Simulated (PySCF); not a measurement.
**C3H5Cl (1-chloro-1-propene(Z)) at 6 levels**

We compute a comparison of 6 runs (B2PLYP/cc-pVDZ, B3LYP/cc-pVDZ, BHLYP/cc-pVDZ, SVWN5/cc-pVDZ, revPBE/cc-pVDZ, SCS-MP2/cc-pVDZ) of C3H5Cl (1-chloro-1-propene(Z)). Input form: a Python script.

The results are computed with PySCF 2.14.0.

2 further runs of the same task are left out: 2 set aside as unsound or not needed.

## Step 1: Starting point

C3H5Cl: 9 atoms, total charge 0, spin state singlet. As SMILES, `C/C=C\Cl`. The coordinates come from a GFN2-xTB relaxation.

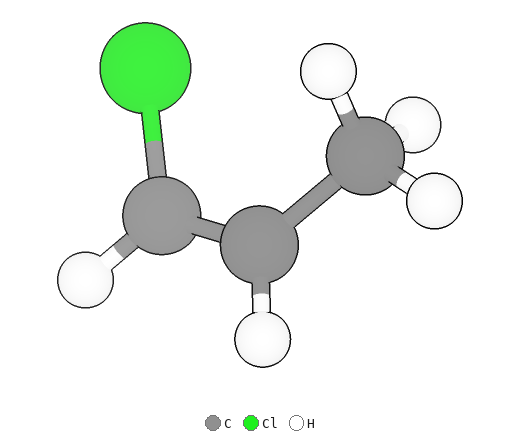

The structure, seen from a chosen angle (carbon grey, chlorine green, hydrogen white).

## Step 2: The energy at B2PLYP/cc-pVDZ (run 1)

calc.py

```python
from pyscf import gto, dft, mp

molecule = gto.M(
    atom=[
    ('C', (-0.033910, 0.957710, -0.614560)),
    ('C', (0.580520, -0.195560, 0.107930)),
    ('C', (-0.106820, -1.136210, 0.733580)),
    ('Cl', (-1.830200, -1.137480, 0.788740)),
    ('H', (-0.689930, 0.600050, -1.407260)),
    ('H', (-0.644450, 1.547920, 0.068060)),
    ('H', (0.727880, 1.597630, -1.048940)),
    ('H', (1.658250, -0.265500, 0.119680)),
    ('H', (0.338660, -1.968580, 1.252780)),
],
    verbose=4,
    spin=0,
    basis='cc-pvdz',
    max_memory=1860,
)

myscf = dft.RKS(molecule, xc='0.53*HF + 0.47*B88, 0.73*LYP')
myscf.conv_tol = 1e-10
myscf.grids.level = 5
myscf.kernel()
if not myscf.converged:
    myscf = myscf.newton().run(myscf.mo_coeff, myscf.mo_occ)

pt = mp.MP2(myscf, frozen=8).run()
e_final = myscf.e_tot + 0.27 * pt.e_corr
print('PT2 part  %.8f' % (0.27 * pt.e_corr))
print(f'total energy: {e_final:.8f} hartree')
```

The run is started by

```bash
$ OMP_NUM_THREADS=1 python calc.py
```

Log:

```text
PySCF version 2.14.0

[... 81 lines left out ...]
converged SCF energy = -577.045680117279
[... 1 line left out ...]
******** <class 'pyscf.mp.mp2.RMP2'> ********
nocc = 12, nmo = 77
frozen orbitals 8
E(RMP2) = -577.717385357603  E_corr = -0.671705240324072
E(SCS-RMP2) = -577.707758354169  E_corr = -0.662078236890101
E_corr(same-spin) = -0.166116982498599
E_corr(oppo-spin) = -0.505588257825473
PT2 part  -0.18136041
total energy: -577.22704053 hartree
```

It took 19 s on 1 thread of Arm Neoverse V2, shared host; peak memory 0.43 GiB.

## Step 3: A single-point energy at B3LYP/cc-pVDZ (run 2)

calc.py

```python
from pyscf import gto, dft

mol = gto.M(
    atom='''
C     -0.064081     1.809810    -1.161350
C      1.097024    -0.369555     0.203958
C     -0.201861    -2.147126     1.386265
Cl    -3.458577    -2.149526     1.490503
H     -1.303779     1.133930    -2.659336
H     -1.217834     2.925145     0.128615
H      1.375494     3.019083    -1.982209
H      3.133638    -0.501722     0.226162
H      0.639975    -3.720077     2.367411
''',
    unit='bohr',
    verbose=3,
    basis='cc-pvdz',
    spin=0,
    max_memory=1860,
)

ks = dft.RKS(mol)
ks.xc = 'b3lyp'
ks.grids.level = 5
ks.conv_tol = 1e-10
ks.kernel()
if not ks.converged:
    ks = ks.newton().run(ks.mo_coeff, ks.mo_occ)

energy = ks.e_tot
print('Final energy', energy)
```

The run is started by

```bash
$ OMP_NUM_THREADS=1 python calc.py
```

Log:

```text
converged SCF energy = -577.528306472118
Final energy -577.5283064721176
```

Run time: 17 s. Hardware: 1 thread of Arm Neoverse V2, shared host; peak memory 0.43 GiB.

Runs 3 to 5 aren't shown in full; the table further down has their settings and results.

## Step 4: A single-point energy at SCS-MP2/cc-pVDZ (run 6)

input.py

```python
from pyscf import gto, scf, mp

system = gto.Mole()
system.atom = [
    ('C', (-0.033910, 0.957710, -0.614560)),
    ('C', (0.580520, -0.195560, 0.107930)),
    ('C', (-0.106820, -1.136210, 0.733580)),
    ('Cl', (-1.830200, -1.137480, 0.788740)),
    ('H', (-0.689930, 0.600050, -1.407260)),
    ('H', (-0.644450, 1.547920, 0.068060)),
    ('H', (0.727880, 1.597630, -1.048940)),
    ('H', (1.658250, -0.265500, 0.119680)),
    ('H', (0.338660, -1.968580, 1.252780)),
]
system.verbose = 4
system.basis = 'cc-pvdz'
system.charge = 0
system.max_memory = 1860
system.build()

mf = scf.RHF(system)
mf.conv_tol = 1e-10
mf.kernel()
if not mf.converged:
    mf = mf.newton().run(mf.mo_coeff, mf.mo_occ)

pt = mp.MP2(mf, frozen=8).run()
e_final = mf.e_tot + 1.2 * pt.e_corr_os + pt.e_corr_ss / 3
print(f'total energy: {e_final:.8f} hartree')
```

The run is started by

```bash
$ OMP_NUM_THREADS=1 python input.py
```

Log:

```text
PySCF version 2.14.0

[... 67 lines left out ...]
converged SCF energy = -576.002413697477
[... 1 line left out ...]
******** <class 'pyscf.mp.mp2.RMP2'> ********
nocc = 12, nmo = 77
frozen orbitals 8
E(RMP2) = -576.550066797744  E_corr = -0.547653100266888
E(SCS-RMP2) = -576.542933079161  E_corr = -0.54051938168379
E_corr(same-spin) = -0.134612698426703
E_corr(oppo-spin) = -0.413040401840185
total energy: -576.54293308 hartree
```

Wall time 1.7 s (1 thread of Arm Neoverse V2, shared host); peak memory 0.19 GiB.

## Step 5: All runs side by side

| run | level | frozen core orbitals | integration grid | energy (Eh) | dipole moment (D) of the reference | HOMO energy (eV) | LUMO energy (eV) | wall time |
| --- | --- | --- | --- | --- | --- | --- | --- | --- |
| 1 | B2PLYP/cc-pVDZ | 8 | 5 | -577.227041 | 1.60 | -7.98 | 1.79 | 19 s |
| 2 | B3LYP/cc-pVDZ | – | 5 | -577.528306 | 1.45 | -6.79 | 0.09 | 17 s |
| 3 | BHLYP/cc-pVDZ | – | 5 | -577.436274 | 1.59 | -8.07 | 1.45 | 18 s |
| 4 | SVWN5/cc-pVDZ | – | 5 | -574.913104 | 1.37 | -5.97 | -0.89 | 11 s |
| 5 | revPBE/cc-pVDZ | – | 5 | -577.394237 | 1.37 | -5.81 | -0.65 | 18 s |
| 6 | SCS-MP2/cc-pVDZ | 8 | – | -576.542933 | 1.79 | -9.64 | 4.26 | 1.7 s |

## Step 6: Outcome

| quantity | value |
| --- | --- |
| run 6: total energy | -576.54293 Eh |
| run 6: dipole moment (Hartree–Fock density) | 1.79 D |
| run 6: HOMO energy (Hartree–Fock orbitals) | -9.64 eV |
| run 6: LUMO energy (Hartree–Fock orbitals) | 4.26 eV |
| run 6: HOMO–LUMO gap (Hartree–Fock orbitals) | 13.90 eV |
| run 6: correlation energy (8 core orbitals frozen) | -540.5 mEh |

Over runs 1, 2, 3, 4, 5 the dipole moment (its size) runs from 1.37 D (revPBE/cc-pVDZ) to 1.60 D (B2PLYP/cc-pVDZ). A double hybrid's value is that of its SCF part. Over runs 1, 2, 3, 4, 5 the HOMO–LUMO gap runs from 5.08 eV (SVWN5/cc-pVDZ) to 9.78 eV (B2PLYP/cc-pVDZ). Totals of different functionals can't be ranked against each other. All runs together took 85 s, the longest 19 s.
